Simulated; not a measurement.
**Lr²⁺: atomic calculation**

The lawrencium ion Lr²⁺ in the configuration [Rn] 5f14 7s1 (high spin). Computed at this level: scalar-relativistic Kohn-Sham, PBE, spin-polarised, spherical densities, finite nucleus (the in-house radial solver).

Input file:
```
Z 103
configuration [Rn] 5f14 7s1 6d0 7p0 6f0
relativity scalar-relativistic
functional pbe,pbe
spin polarised
nucleus finite rms 5.9465 fm
c 137.035999084
```

Energies in input and log are in hartree, lengths in bohr (the nuclear radius in fm).

Hardware: 1 CPU thread, shared host.

Output:
```
1s      1   1.0000       -5650.73415697
2s      1   1.0000       -1106.16211873
2p      1   3.0000        -876.34121159
3s      1   1.0000        -289.42280876
3p      1   3.0000        -227.19518295
3d      1   5.0000        -182.42273869
4s      1   1.0000         -78.80869422
4p      1   3.0000         -58.58447351
4d      1   5.0000         -41.51776583
4f      1   7.0000         -24.59609419
5s      1   1.0000         -18.88724533
5p      1   3.0000         -12.34362383
5d      1   5.0000          -6.41579826
5f      1   7.0000          -1.03931266
6s      1   1.0000          -3.20431298
6p      1   3.0000          -1.70106704
7s      1   1.0000          -0.68429487
6d      1   0.0000          -0.58118020
7p      1   0.0000          -0.43722821
6f      1   0.0000          -0.17550724
1s      2   1.0000       -5650.73372204
2s      2   1.0000       -1106.16187188
2p      2   3.0000        -876.34099925
3s      2   1.0000        -289.42271237
3p      2   3.0000        -227.19510270
3d      2   5.0000        -182.42262945
4s      2   1.0000         -78.80843515
4p      2   3.0000         -58.58415395
4d      2   5.0000         -41.51741460
4f      2   7.0000         -24.59580817
5s      2   1.0000         -18.88703145
5p      2   3.0000         -12.34341044
5d      2   5.0000          -6.41529483
5f      2   7.0000          -1.03693913
6s      2   1.0000          -3.20172006
6p      2   3.0000          -1.69325103
7s      2   0.0000          -0.64909380
6d      2   0.0000          -0.55522621
7p      2   0.0000          -0.39438079
6f      2   0.0000          -0.14008779
Etot -37491.301724551064
Ekin 46603.56928417964
Encl -97169.95719821531
Eh 13656.673508187097
Exc -581.5873187024945
err 1.504410047490177e-08
it 16
```

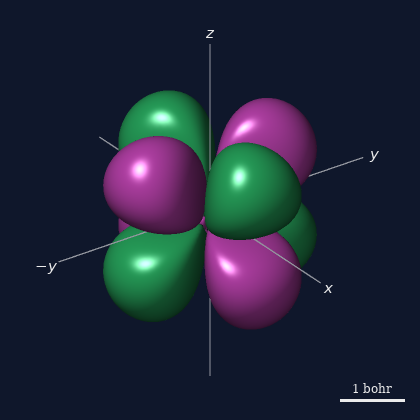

**Figure 1.** The 5f(z(x²−y²)) orbital of down spin. The surface of constant |ψ| that holds about 95 % of the electron is drawn, green where ψ is positive and pink where it is negative. The radial function comes from the spherical calculation and is multiplied by a real spherical harmonic; the overall sign is chosen so that the largest lobe of P(r) is positive; at the scalar-relativistic level it is the large component. It has the plane xy and two diagonal planes as nodes and 1 radial node, at r = 0.350 bohr; the inner lobes are mostly hidden by the outer ones. The outermost maximum of P² lies at 0.762 bohr, ⟨r⟩ = 0.984 bohr, 90 % of the charge lies within 1.56 bohr, and the eigenvalue is −28.2 eV, with 7 electrons in the shell for this spin.

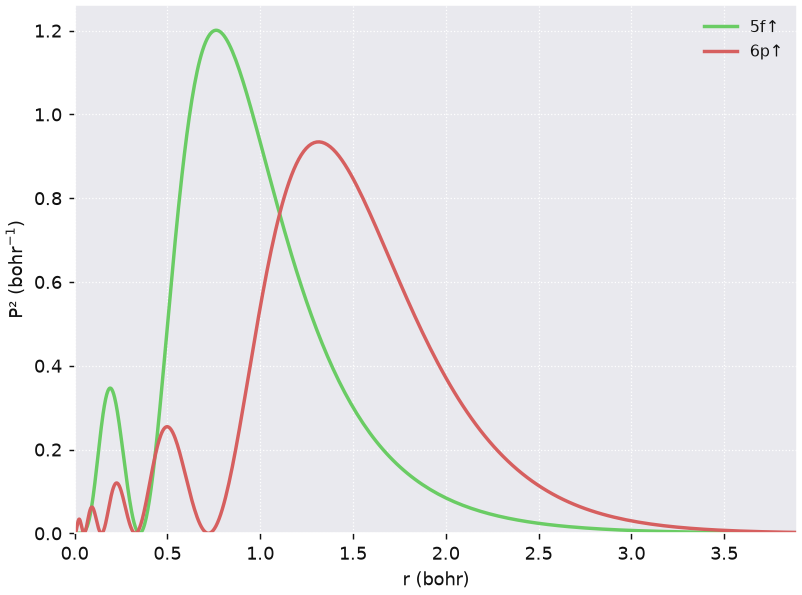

**Figure 2.** The radial probability densities P² of 5f up and 6p up. 5f up: outer maximum at 0.763 bohr, ⟨r⟩ = 0.988 bohr, 1 node, eigenvalue −28.3 eV; 6p up: outer maximum at 1.31 bohr, ⟨r⟩ = 1.50 bohr, 4 nodes, eigenvalue −46.3 eV. The innermost lobes are too small to be seen at this scale.

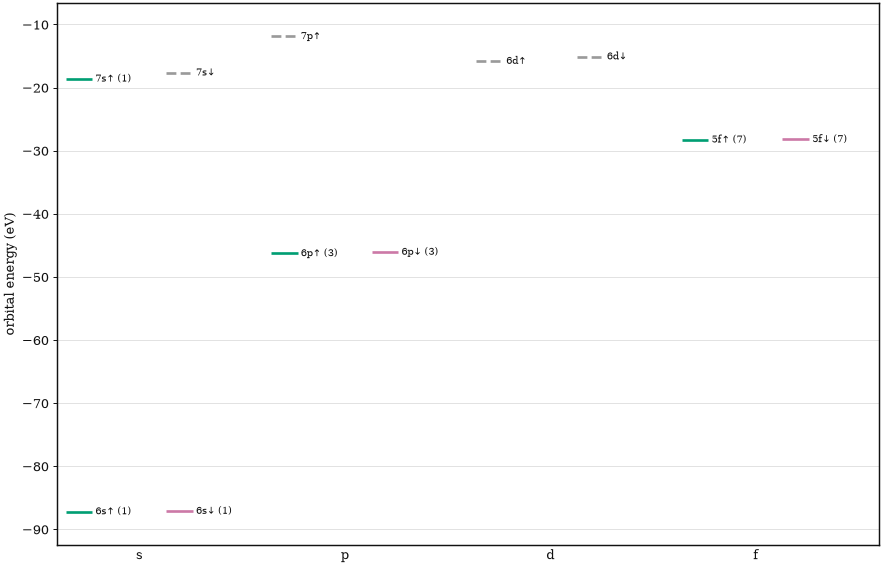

**Figure 3.** The outer levels are drawn by angular momentum (occupations in brackets, up spins at the left of each column and down spins at the right, empty levels dashed). The highest occupied level is 7s up at −18.6 eV. From the top down the occupied levels run 7s up (−18.6 eV), 5f down (−28.2 eV), 5f up (−28.3 eV), 6p down (−46.1 eV), 6p up (−46.3 eV), 6s down (−87.1 eV), 6s up (−87.2 eV). The lowest empty level drawn is 7s down at −17.7 eV. The largest exchange splitting (down less up) among the shells drawn in both spins is that of 7s, 0.958 eV.

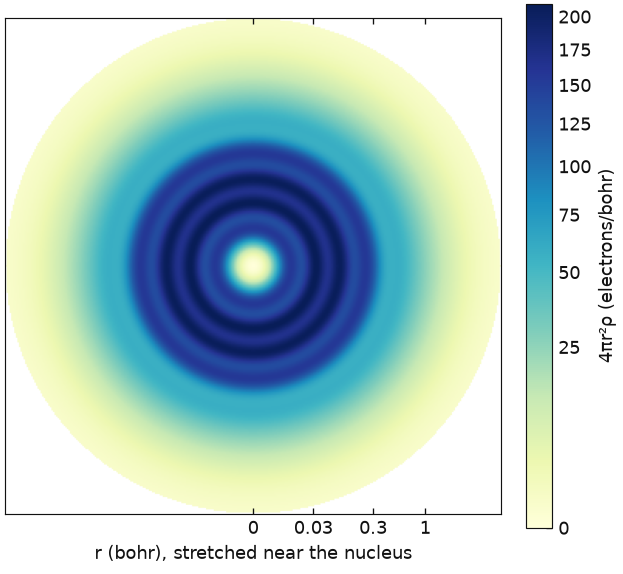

**Figure 4.** The radial density 4πr²ρ as a disc about the nucleus, with the radius drawn as r to the power 0.3. There are 5 maxima, at r = 0.00665, 0.0357, 0.102, 0.243 and 0.559 bohr, parted by minima at 0.0143, 0.0629, 0.177 and 0.488 bohr, inside which lie 1.8, 10.6, 30.4 and 63.3 electrons. The outermost maximum rises little above the minimum before it. The configuration has 7 principal shells, so not every shell has a maximum of its own.

Results in brief:

- outcome: converged
- total energy: −37491.3017 hartree
- kinetic energy: 46603.5693 hartree
- electron–nucleus energy: −97169.9572 hartree
- Hartree energy: 13656.6735 hartree
- exchange–correlation energy: −581.587319 hartree
- radius at density 0.001 e/bohr³: 4.01 bohr
- SCF iterations: 16
- wall time: 18 s
